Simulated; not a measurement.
# BiAs (hypothetical, Fm-3m): a volume series of phonon spectra, part 2 of 3

Wanted: mode Grüneisen parameters of BiAs (hypothetical) and a free-energy fit over volumes. The crystal structure is hypothetical: it was made by swapping elements on a known structure type.

DFT PBEsol, scalar-relativistic, plane waves, PAW.

So far. Step 2 (A first coarse run): The start is under 110 GPa at this level and looks like a metal on this mesh. Step 6 (Relaxing to small residual forces and stress): The residual pressure is -2.2e-5 GPa, small enough for phonons.

**7. Lattice dynamics at this volume, V/V0 1**

Phonons at this volume give one point of F(V, T); meshes stay fixed along the series.

input.yaml

```yaml
crystal:
  lattice:
    - [0.0, 2.9713758409, 2.9713758409]
    - [2.9713758409, 0.0, 2.9713758409]
    - [2.9713758409, 2.9713758409, 0.0]
  atoms:
    - { symbol: Bi, position: [0.5, 0.5, 0.5] }
    - { symbol: As, position: [0.0, 0.0, 0.0] }
kpoints:
  mp_grid: { grid: [12, 12, 12] }
hamiltonian:
  xc: pbesol
scf:
  occupations: { method: gaussian, width: 0.01 }
output:
  eigenvalues: true
phonons:
  method: dfpt
  qmesh: [4, 4, 4]
  temperatures: { t_max: 1000, t_step: 50 }
  qpath:
    path:
      - [[0.0, 0.0, 0.0], [0.5, 0.0, 0.5], [0.625, 0.25, 0.625]]
      - [[0.375, 0.375, 0.75], [0.0, 0.0, 0.0], [0.5, 0.5, 0.5], [0.5, 0.25, 0.75], [0.5, 0.0, 0.5]]
    npoints: 10
```

Command:

```bash
> dft run input.yaml --threads 4 --pin off --max-ram 8192MiB --backend cpu --events-out ev --progress --plain --runs-dir out
```

Numbers of over 12 decimals in the logs are rounded to 6 here.

What it wrote:

```text
[...]
Crystal: 2 atoms, lattice volume = 52.469 Å³
Basis set: ecut = 420 eV, 965 PW (Γ), exchange–correlation on 60×60×60 points (8 copies of the dense FFT grid, shifted against one another)
Bands: 19, of which v1, the nominal top of the filled ones, is band 15 counted from 1 (14 counted from 0)
Symmetry: 48 space group operations
k-points: 72 of 1728
[...]
SCF iter   1: F=—  HF=-17055.013860 eV  |F-HF|=—  |Δ(HF+E_count)|=         —  Δρ=1.14e-3  dr2=5.16e-4  ethr=1.77e-3  ⟨swp⟩=6.5  Hψ=6380  notcnv=0
[...]
SCF iter   7: F=-17055.012868 eV  HF=-17055.012868 eV  |F-HF|=1.46e-11  |Δ(HF+E_count)|=  1.13e-10  Δρ=1.31e-7  dr2=5.76e-12  ethr=1.00e-12  ⟨swp⟩=5.0  Hψ=7628  notcnv=0
SCF 1 converged in 7 iterations: F = -17055.012868 eV  dr2 = 5.76e-12
[...]
SCF iter   8: F=-17055.012868 eV  HF=-17055.012868 eV  |F-HF|=0.00e0  |Δ(HF+E_count)|=    0.00e0  Δρ=6.00e-9  dr2=2.16e-14  ethr=1.00e-12  ⟨swp⟩=1.1  Hψ=3042  notcnv=0
SCF 2 converged in 8 iterations: F = -17055.012868 eV  dr2 = 2.16e-14
k-points: 163 of 1728 (irreducible under 8 space group operations, time reversal used)
[...]
SCF iter   3: F=-17055.012868 eV  HF=-17055.012868 eV  |F-HF|=5.46e-11  |Δ(HF+E_count)|=  1.06e-10  Δρ=2.39e-7  dr2=2.36e-11  ethr=1.00e-12  ⟨swp⟩=4.6  Hψ=14279  notcnv=0
SCF 3 converged in 3 iterations: F = -17055.012868 eV  dr2 = 2.36e-11
NSCF: frozen V_eff on 163 k-points
[...]
DFPT response loops at q = (0, 0, 0) (fractional): preconditioner auto → Resta (q_TF=auto, 2.486 Å⁻¹)  ε∞=26.0 (no band partly filled); β = 1.00, the filter's whole step (`scf.mixing.beta` (0.50) is not read by the response loops at its default; to damp them type it under 1.00, their step now; it binds the ground state too); Broyden in place of MSR1
[...]
SCF converged after 7 iterations
Free energy (F): -17055.012868 eV
[...]
Internal energy: -17055.012868 eV  (E = F + TS)
E sigma→0 (E₀):  -17055.012868 eV
Fermi energy:    10.962349 eV
[...]
--- Band table (eV; the first three rows and the last of 72) ---
  k-point 0: bands = [... 11 lower, 4.6709, 9.3516, 9.3516, 9.3516, 14.7781, 14.7781, 14.7781, 16.7167]
  k-point 1: bands = [... 11 lower, 4.3949, 9.3725, 9.3725, 9.4837, 14.3458, 14.4212, 14.4212, 16.5250]
  k-point 2: bands = [... 11 lower, 3.6877, 9.4415, 9.4415, 9.7687, 13.4968, 13.6450, 13.6450, 16.4659]
  k-point 71: bands = [... 11 lower, 0.6978, 5.9919, 5.9919, 10.8714, 11.6239, 16.3643, 16.3643, 18.0463]
--- Phonons (Γ-DFPT): 2 representative perturbations + reference (Σ response iterations 5) ---
  ASR residual: 7.127e-5 → 0.000e0 eV/Å²; symmetrization residual: 1.228e-5 eV/Å²
  ASR residual per site (eV/Å²): 7.13e-5 2.51e-5
  Γ frequencies (cm⁻¹): -128.39 -128.39 -128.39 0.00 0.00 0.00
--- Phonons (arbitrary-q DFPT): 8 irreducible q on the 4×4×4 mesh ---
  q = [0.0000, 0.0000, 0.0000] (star 1, of the zone-centre solve; hermiticity 7.35e-6, symmetrization 1.82e-12): -128.39 -128.39 -128.39 -0.00 -0.00 0.00
  q = [0.0000, 0.0000, 0.2500] (star 8, 2 solved perturbations on 936 of 1728 k-point pairs; hermiticity 8.57e-6, symmetrization 1.12e-11): 50.20 50.20 72.77 130.29 130.29 153.28
[...]
q = [0.0000, 0.2500, 0.2500] (star 6, 4 solved perturbations in 1608 linear systems a pass and spin channel, the states on 510 of 1728 k-point pairs; hermiticity 3.50e-6, symmetrization 1.30e-12): 17.61 17.61 71.70 71.70 84.54 143.41
[...]
sum rule: each row above includes the acoustic sum rule's correction from the zone centre's row sums; it moved no ω² by more than (0.30 cm⁻¹)²
  mesh force constants: q→R imaginary residual 2.04e-18; ASR residual 7.127e-5 → 0.000e0 eV/Å²; symmetrization residual 3.553e-15 eV/Å²
  interpolated dispersion: 62 rows × 6 modes
  density of states and harmonic sums: on the 20×20×20 q-mesh, interpolated from the force constants of a 4×4×4 supercell (no non-analytic term)
  largest difference from the sums on the solved wave vectors: F 6.84e-4 eV, S 4.83e-6 and C_V 3.10e-6 eV/K
  zero-point energy: 0.033279 eV/cell   skipped modes (ω ≤ 0): 43, of them read as no rigid motion or as one in doubt: 40 (6.988e-2 modes/cell left out, lowest -128.39 cm⁻¹)   left out of the sums: 1.17e-2 of the cell's modes: C_V's classical limit lies that fraction below 3 k_B per atom; for a crystal, a wire or a layer, F and S can be off by more, and a phonons.interpolated_qmesh denser along its periods is the remedy for the sampling
```

Wall time 11 min (4 threads of Arm Neoverse N1, shared host); peak memory 4.2 GiB.

Numbers from this step:

```yaml
gamma_frequencies: -128.4, -128.4, -128.4, 0, 0, 0 cm⁻¹ (negative: imaginary)
lowest_frequency_on_the_path: -128.4 cm⁻¹
point_group: m-3m
highest_frequency: 171.7 cm⁻¹
```

No LO-TO term. The phonon branches at the labelled points (cm⁻¹):

```csv
point,branch 1,branch 2,branch 3,branch 4,branch 5,branch 6
Γ,-128,-128,-128,0,0,0
X,22,22,41,97,97,100
U,45,46,64,91,120,142
jump to K,45,46,64,91,120,142
Γ,-128,-128,-128,0,0,0
L,76,76,110,144,144,159
W,41,41,81,98,98,143
X,22,22,41,97,97,100
```

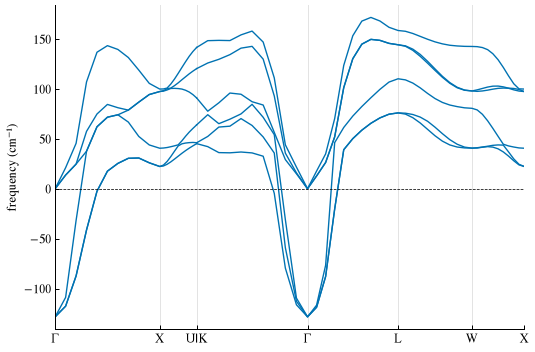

Phonon branches along the path.

The phonon density of states has structure finer than the step of the table below, so its rows give means over 20 cm⁻¹, whole bins alone (the curve runs from -128 to 172 cm⁻¹). Peaks (cm⁻¹: height): 42.5: 0.0841, 97.5: 0.0516, 142.5: 0.0588.

Tetrahedra on 20 20 20, mean over bins of 5 cm⁻¹. Phonon density of states against wavenumber; means over each step:

```csv
wavenumber (cm⁻¹),phonon density of states (1/cm⁻¹/cell)
-100,4.7e-4
-80,5.6e-4
-60,6.1e-4
-40,6.1e-4
-20,7.2e-4
0,0.00108
20,0.00573
40,0.0519
60,0.0476
80,0.0471
100,0.0458
120,0.0336
140,0.0465
160,0.0172
```

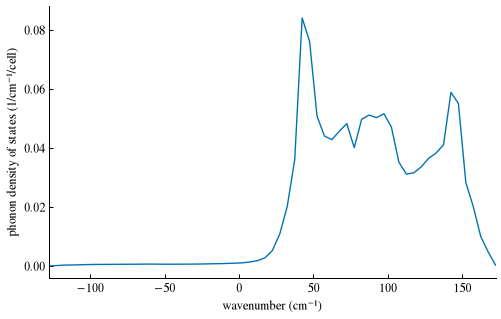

Phonon density of states against wavenumber.

The modes has structure finer than the step of the table below, so its rows give means over 20 cm⁻¹, whole bins alone (the curve runs from -138 to 187 cm⁻¹). Peaks (cm⁻¹: height): As 100.9: 0.0357, 143.8: 0.0554; Bi 43.6: 0.0809.

Phonopy on the run's constants, 17x17x17 mesh, Gaussian sigma 2.3 cm⁻¹. Modes against wavenumber; means over each step; values in 1/cm⁻¹/cell:

```csv
wavenumber (cm⁻¹),As,Bi
-120,2.6e-4,1.0e-4
-100,1.8e-4,8.2e-5
-80,5.6e-4,3.2e-4
-60,2.3e-4,2.5e-4
-40,2.7e-4,4.8e-4
-20,7.3e-5,8.8e-4
0,1.2e-5,1.1e-4
20,5.7e-4,0.00538
40,0.00422,0.0492
60,0.00603,0.0402
80,0.0189,0.0288
100,0.0296,0.0160
120,0.0289,0.00420
140,0.0442,0.00285
160,0.0158,0.00105
```

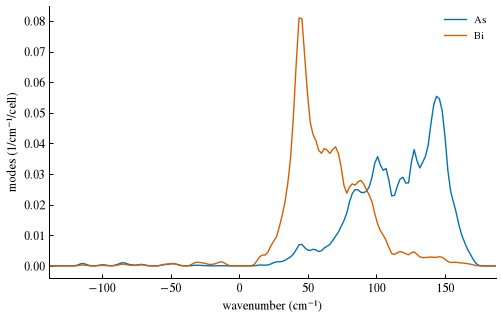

Modes against wavenumber.

No LO-TO term. The modes at Γ (shares of kinetic energy by element, %) (negative means imaginary):

```csv
mode,frequency (cm⁻¹),symmetry,Bi %,As %
1,-128.4,T1u,26,74
2,-128.4,T1u,26,74
3,-128.4,T1u,26,74
4,0.0,T1u,74,26
5,0.0,T1u,74,26
6,0.0,T1u,74,26
```

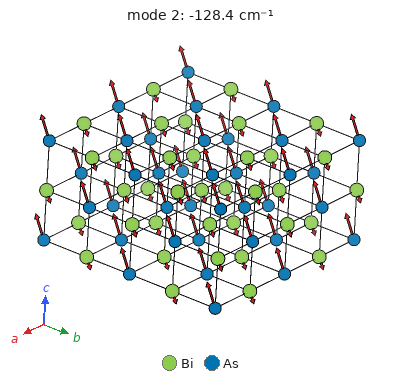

Displacement patterns of mode 2 at Γ; arrows are exaggerated. 2×2×1 conventional cells are drawn. Some periodic images of atoms are drawn too.

The lowest solved frequency is -128 cm⁻¹, so the cell is unstable here at these settings (gap near zero, smearing on, k-mesh not tested) and gives no valid free energy.

**8. Single point at a scaled cell, V/V0 1.015**

Symmetry fixes every atom, so a single point at the scaled cell gives the energy and pressure of this member.

The cell differs from the one that the last finished run ended in (a 4.202 → 4.223 Å, b 4.202 → 4.223 Å, c 4.202 → 4.223 Å).

input.yaml, the sections that differ from step 7:

```yaml
crystal:
  lattice:
    - [0.0, 2.9861590486, 2.9861590486]
    - [2.9861590486, 0.0, 2.9861590486]
    - [2.9861590486, 2.9861590486, 0.0]
  atoms:
    - { symbol: Bi, position: [0.5, 0.5, 0.5] }
    - { symbol: As, position: [0.0, 0.0, 0.0] }
output:
  forces: true
  stress: true
  eigenvalues: true
# kpoints, hamiltonian, scf: as in step 7
# phonons: removed
```

What it wrote:

```text
[...]
Crystal: 2 atoms, lattice volume = 53.256 Å³
Basis set: ecut = 420 eV, 1037 PW (Γ), exchange–correlation on 60×60×60 points (8 copies of the dense FFT grid, shifted against one another)
Bands: 19, of which v1, the nominal top of the filled ones, is band 15 counted from 1 (14 counted from 0)
Symmetry: 48 space group operations
[...]
k-points: 72 of 1728
[...]
SCF iter   1: F=—  HF=-17055.011402 eV  |F-HF|=—  |Δ(HF+E_count)|=         —  Δρ=1.11e-3  dr2=5.30e-4  ethr=1.77e-3  ⟨swp⟩=6.4  Hψ=6343  notcnv=0
[...]
SCF iter   6: F=-17055.010317 eV  HF=-17055.010317 eV  |F-HF|=4.58e-10  |Δ(HF+E_count)|=  9.46e-10  Δρ=7.86e-7  dr2=2.90e-10  ethr=1.27e-11  ⟨swp⟩=2.2  Hψ=5103  notcnv=0
SCF 1 converged in 6 iterations: F = -17055.010317 eV  dr2 = 2.90e-10
[...]
SCF converged after 6 iterations
Free energy (F): -17055.010317 eV
[...]
Internal energy: -17055.010317 eV  (E = F + TS)
E sigma→0 (E₀):  -17055.010317 eV
Fermi energy:    10.695507 eV
[...]
--- Stress (GPa, compression-positive) ---
       -1.024662      -0.000000       0.000000
        0.000000      -1.024662      -0.000000
       -0.000000       0.000000      -1.024662
  P = ⅓ Tr σ = -1.0247 GPa (-10.247 kbar)
--- Band table (eV; the first three rows and the last of 72) ---
  k-point 0: bands = [... 11 lower, 4.3483, 9.1406, 9.1406, 9.1406, 14.4846, 14.4846, 14.4846, 16.4832]
  k-point 1: bands = [... 11 lower, 4.0862, 9.1614, 9.1614, 9.2625, 14.0594, 14.1368, 14.1368, 16.2958]
  k-point 2: bands = [... 11 lower, 3.4086, 9.2299, 9.2299, 9.5291, 13.2205, 13.3760, 13.3760, 16.2350]
  k-point 71: bands = [... 11 lower, 0.5008, 5.8403, 5.8403, 10.6265, 11.3630, 16.1064, 16.1064, 17.7138]
```

Wall time 1.8 s (4 threads); peak memory 0.39 GiB; 6.2 s of CPU time.

Numbers from this step:

```
pressure          : -1.025 GPa
gap on the k-mesh : 0.08402 eV
volume per atom   : 26.63 Å³
```

The run ends at a pressure of -1.02 GPa.

**9. Lattice dynamics at this volume, V/V0 1.015**

Phonons at this volume give one point of F(V, T); meshes stay fixed along the series.

input.yaml, the sections that differ from step 8:

```yaml
output:
  eigenvalues: true
phonons:
  method: dfpt
  qmesh: [4, 4, 4]
  temperatures: { t_max: 1000, t_step: 50 }
  qpath:
    path:
      - [[0.0, 0.0, 0.0], [0.5, 0.0, 0.5], [0.625, 0.25, 0.625]]
      - [[0.375, 0.375, 0.75], [0.0, 0.0, 0.0], [0.5, 0.5, 0.5], [0.5, 0.25, 0.75], [0.5, 0.0, 0.5]]
    npoints: 10
# crystal, kpoints, hamiltonian, scf: as in step 8
```

What it wrote:

```text
[...]
Crystal: 2 atoms, lattice volume = 53.256 Å³
Basis set: ecut = 420 eV, 1037 PW (Γ), exchange–correlation on 60×60×60 points (8 copies of the dense FFT grid, shifted against one another)
Bands: 19, of which v1, the nominal top of the filled ones, is band 15 counted from 1 (14 counted from 0)
Symmetry: 48 space group operations
k-points: 72 of 1728
[...]
k-point 71: bands = [... 11 lower, 0.5008, 5.8403, 5.8403, 10.6265, 11.3630, 16.1064, 16.1064, 17.7138]
[...]
ASR residual: 6.358e-5 → 0.000e0 eV/Å²; symmetrization residual: 1.276e-5 eV/Å²
  ASR residual per site (eV/Å²): 6.36e-5 2.47e-5
  Γ frequencies (cm⁻¹): -132.17 -132.17 -132.17 0.00 0.00 0.00
--- Phonons (arbitrary-q DFPT): 8 irreducible q on the 4×4×4 mesh ---
[...]
interpolated dispersion: 62 rows × 6 modes
[...]
[key lines of the parts left out:]
SCF converged after 7 iterations
Free energy (F): -17055.010317 eV
Fermi energy:    10.695501 eV
```

Wall time 11 min (4 threads); peak memory 4.2 GiB; 42 min of CPU time.

The lowest solved frequency is -132 cm⁻¹, so the cell is unstable here at these settings (gap near zero, smearing on, k-mesh not tested) and gives no valid free energy.

**10. Single point at a scaled cell, V/V0 0.985**

Symmetry fixes every atom, so a single point at the scaled cell gives the energy and pressure of this member.

The cell differs from the one that the last finished run ended in (a 4.223 → 4.181 Å, b 4.223 → 4.181 Å, c 4.223 → 4.181 Å).

input.yaml, the sections that differ from step 9:

```yaml
crystal:
  lattice:
    - [0.0, 2.956444052, 2.956444052]
    - [2.956444052, 0.0, 2.956444052]
    - [2.956444052, 2.956444052, 0.0]
  atoms:
    - { symbol: Bi, position: [0.5, 0.5, 0.5] }
    - { symbol: As, position: [0.0, 0.0, 0.0] }
output:
  forces: true
  stress: true
  eigenvalues: true
# kpoints, hamiltonian, scf: as in step 9
# phonons: removed
```

What it wrote:

```text
[...]
Crystal: 2 atoms, lattice volume = 51.682 Å³
Basis set: ecut = 420 eV, 965 PW (Γ), exchange–correlation on 60×60×60 points (8 copies of the dense FFT grid, shifted against one another)
Bands: 19, of which v1, the nominal top of the filled ones, is band 15 counted from 1 (14 counted from 0)
Symmetry: 48 space group operations
[...]
k-points: 72 of 1728
[...]
--- Band table (eV; the first three rows and the last of 72) ---
  k-point 0: bands = [... 11 lower, 5.0037, 9.5688, 9.5688, 9.5688, 15.0797, 15.0797, 15.0797, 16.9572]
  k-point 1: bands = [... 11 lower, 4.7127, 9.5898, 9.5898, 9.7121, 14.6400, 14.7136, 14.7136, 16.7610]
  k-point 2: bands = [... 11 lower, 3.9741, 9.6594, 9.6594, 10.0169, 13.7807, 13.9216, 13.9216, 16.7037]
  k-point 71: bands = [... 11 lower, 0.9003, 6.1481, 6.1481, 11.1239, 11.8928, 16.6264, 16.6264, 18.3916]
[key lines of the parts left out:]
SCF converged after 6 iterations
Free energy (F): -17055.010170 eV
Fermi energy:    11.220321 eV
P = ⅓ Tr σ = 1.1131 GPa (11.131 kbar)
```

The job ended after 1.7 s (4 threads; peak memory 0.39 GiB).

The run ends at a pressure of 1.11 GPa.

**11. Phonons, V/V0 0.985**

Phonons at this volume give one point of F(V, T); meshes stay fixed along the series.

input.yaml, the sections that differ from step 10:

```yaml
output:
  eigenvalues: true
phonons:
  method: dfpt
  qmesh: [4, 4, 4]
  temperatures: { t_max: 1000, t_step: 50 }
  qpath:
    path:
      - [[0.0, 0.0, 0.0], [0.5, 0.0, 0.5], [0.625, 0.25, 0.625]]
      - [[0.375, 0.375, 0.75], [0.0, 0.0, 0.0], [0.5, 0.5, 0.5], [0.5, 0.25, 0.75], [0.5, 0.0, 0.5]]
    npoints: 10
# crystal, kpoints, hamiltonian, scf: as in step 10
```

What it wrote:

```text
[...]
Crystal: 2 atoms, lattice volume = 51.682 Å³
Basis set: ecut = 420 eV, 965 PW (Γ), exchange–correlation on 60×60×60 points (8 copies of the dense FFT grid, shifted against one another)
Bands: 19, of which v1, the nominal top of the filled ones, is band 15 counted from 1 (14 counted from 0)
Symmetry: 48 space group operations
k-points: 72 of 1728
[...]
k-point 71: bands = [... 11 lower, 0.9003, 6.1481, 6.1481, 11.1239, 11.8928, 16.6264, 16.6264, 18.3916]
[...]
ASR residual: 3.828e-5 → 0.000e0 eV/Å²; symmetrization residual: 1.152e-5 eV/Å²
  ASR residual per site (eV/Å²): 3.83e-5 1.61e-5
  Γ frequencies (cm⁻¹): -124.31 -124.31 -124.31 0.00 0.00 0.00
--- Phonons (arbitrary-q DFPT): 8 irreducible q on the 4×4×4 mesh ---
[...]
interpolated dispersion: 62 rows × 6 modes
[...]
[key lines of the parts left out:]
SCF converged after 7 iterations
Free energy (F): -17055.010170 eV
Fermi energy:    11.220319 eV
```

Elapsed: 11 min, on 4 threads; peak memory 4.2 GiB; 43 min of CPU time.

The lowest solved frequency is -124 cm⁻¹, so the cell is unstable here at these settings (gap near zero, smearing on, k-mesh not tested) and gives no valid free energy.

**12. Single point at a scaled cell, V/V0 1.03**

Symmetry fixes every atom, so a single point at the scaled cell gives the energy and pressure of this member.

The cell differs from the one that the last finished run ended in (a 4.181 → 4.244 Å, b 4.181 → 4.244 Å, c 4.181 → 4.244 Å).

input.yaml, the sections that differ from step 11:

```yaml
crystal:
  lattice:
    - [0.0, 3.0007973171, 3.0007973171]
    - [3.0007973171, 0.0, 3.0007973171]
    - [3.0007973171, 3.0007973171, 0.0]
  atoms:
    - { symbol: Bi, position: [0.5, 0.5, 0.5] }
    - { symbol: As, position: [0.0, 0.0, 0.0] }
output:
  forces: true
  stress: true
  eigenvalues: true
  write_density: true
  write_potential: true
  elf: true
  volumetric_format: npy
# kpoints, hamiltonian, scf: as in step 11
# phonons: removed
```

What it wrote:

```text
[...]
Crystal: 2 atoms, lattice volume = 54.043 Å³
Basis set: ecut = 420 eV, 1067 PW (Γ), exchange–correlation on 60×60×60 points (8 copies of the dense FFT grid, shifted against one another)
Bands: 19, of which v1, the nominal top of the filled ones, is band 15 counted from 1 (14 counted from 0)
Symmetry: 48 space group operations
[...]
k-points: 72 of 1728
[...]
--- Band table (eV; the first three rows and the last of 72) ---
  k-point 0: bands = [... 11 lower, 4.0355, 8.9356, 8.9356, 8.9356, 14.1991, 14.1991, 14.1991, 16.2563]
  k-point 1: bands = [... 11 lower, 3.7862, 8.9563, 8.9563, 9.0482, 13.7806, 13.8600, 13.8600, 16.0730]
  k-point 2: bands = [... 11 lower, 3.1367, 9.0243, 9.0243, 9.2976, 12.9514, 13.1143, 13.1143, 16.0106]
  k-point 71: bands = [... 11 lower, 0.3090, 5.6930, 5.6930, 10.3891, 11.1098, 15.8523, 15.8523, 17.3939]
[key lines of the parts left out:]
SCF converged after 6 iterations
Free energy (F): -17055.002936 eV
Fermi energy:    10.437262 eV
P = ⅓ Tr σ = -1.9677 GPa (-19.677 kbar)
```

The job ended after 2.3 s (4 threads; peak memory 0.4 GiB).

The run ends at a pressure of -1.97 GPa.

**13. Lattice dynamics at this volume, V/V0 1.03**

Phonons at this volume give one point of F(V, T); meshes stay fixed along the series.

input.yaml, the sections that differ from step 12:

```yaml
output:
  eigenvalues: true
phonons:
  method: dfpt
  qmesh: [4, 4, 4]
  temperatures: { t_max: 1000, t_step: 50 }
  qpath:
    path:
      - [[0.0, 0.0, 0.0], [0.5, 0.0, 0.5], [0.625, 0.25, 0.625]]
      - [[0.375, 0.375, 0.75], [0.0, 0.0, 0.0], [0.5, 0.5, 0.5], [0.5, 0.25, 0.75], [0.5, 0.0, 0.5]]
    npoints: 10
# crystal, kpoints, hamiltonian, scf: as in step 12
```

What it wrote:

```text
[...]
Crystal: 2 atoms, lattice volume = 54.043 Å³
Basis set: ecut = 420 eV, 1067 PW (Γ), exchange–correlation on 60×60×60 points (8 copies of the dense FFT grid, shifted against one another)
Bands: 19, of which v1, the nominal top of the filled ones, is band 15 counted from 1 (14 counted from 0)
Symmetry: 48 space group operations
k-points: 72 of 1728
[...]
k-point 71: bands = [... 11 lower, 0.3090, 5.6930, 5.6930, 10.3891, 11.1098, 15.8523, 15.8523, 17.3939]
[...]
ASR residual: 3.989e-5 → 0.000e0 eV/Å²; symmetrization residual: 1.398e-5 eV/Å²
  ASR residual per site (eV/Å²): 3.99e-5 1.36e-5
  Γ frequencies (cm⁻¹): -135.66 -135.66 -135.66 0.00 0.00 0.00
--- Phonons (arbitrary-q DFPT): 8 irreducible q on the 4×4×4 mesh ---
[...]
interpolated dispersion: 62 rows × 6 modes
[...]
[key lines of the parts left out:]
SCF converged after 8 iterations
Free energy (F): -17055.002936 eV
Fermi energy:    10.437254 eV
```

Run time: 11 min. Hardware: 4 threads; peak memory 4.3 GiB; 42 min of CPU time.

No LO-TO term. The phonon branches at the labelled points (cm⁻¹):

```csv
point,branch 1,branch 2,branch 3,branch 4,branch 5,branch 6
Γ,-136,-136,-136,0,0,0
X,16,16,33,84,84,87
U,35,42,62,81,111,132
jump to K,35,42,62,81,111,132
Γ,-136,-136,-136,0,0,0
L,72,72,106,137,137,151
W,36,36,76,85,85,135
X,16,16,33,84,84,87
```

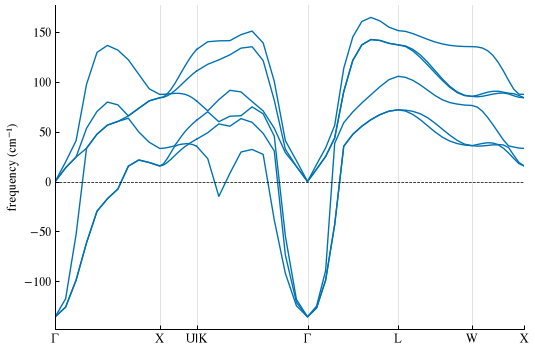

Phonon branches along the path.

The lowest solved frequency is -136 cm⁻¹, so the cell is unstable here at these settings (gap near zero, smearing on, k-mesh not tested) and gives no valid free energy.

(Part 2 of 3 ends here.)

[Logs are printed without paths, hosts, clocks, repeated set-up lines and the standing remarks that a program may print on its own settings, such as how far it seeks lower states.]

[Hosts, paths, dates, database ids (printed as entryN), source tags and the programs' standing remarks are cut or masked in the printed files.]

[A step with changed settings may run another functional than the one named; its input shows which.]

[Of the runs on displaced cells, only some may be shown.]
